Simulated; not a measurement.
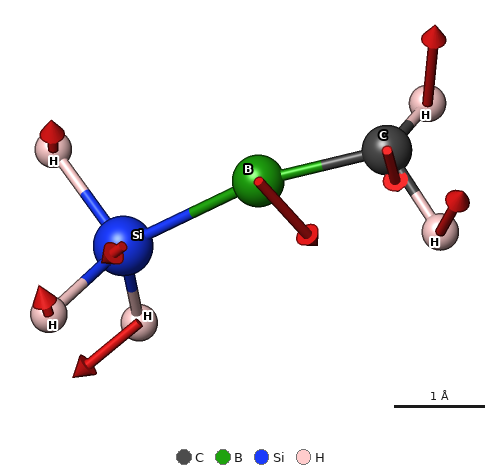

A relaxation of CH$_{5}$BSi. The starting structure is drawn; red arrows show the displacements, 3 times their true length. The two geometries are superimposed by the best rigid fit.

Style: ball-and-stick. Shown from a free direction.

Method: RKS PBE-D4/def2-SVP. (force threshold 0.03 eV/Å; at most 250 steps)

What happened in the run?

The energy falls by 1.119 eV in 6 accepted moves (7 points after the start). The largest force component goes from 4.7 to 0.024 eV/Å. The line search rejected the trial step at point 6 of the run, counted from 0. The atom that moves furthest after the best rigid fit is the B atom (0.46 Å). Largest moves by element: B 0.46 Å, H 0.42 Å, C 0.30 Å, Si 0.14 Å. Among the contacts that change: B–C 1.518 → 1.398 Å, B–Si 1.864 → 1.981 Å, H–Si 1.420 → 1.505 Å, H–Si 1.489 → 1.506 Å. Bond angles that change, for instance: B–C–H 107.5° → 122.3°, C–B–Si 163.2° → 177.8°, B–C–H 110.9° → 122.9°.

Time and hardware: the run behind this (8 atoms in its input) took 7.5 s of wall time on 2 threads of Intel Xeon Platinum 8223CL. Launch command: `dft run in.yaml --threads 2 --pin off --events-out ev --progress --plain --max-ram 4352MiB`. The host was shared, and the program was a development build.
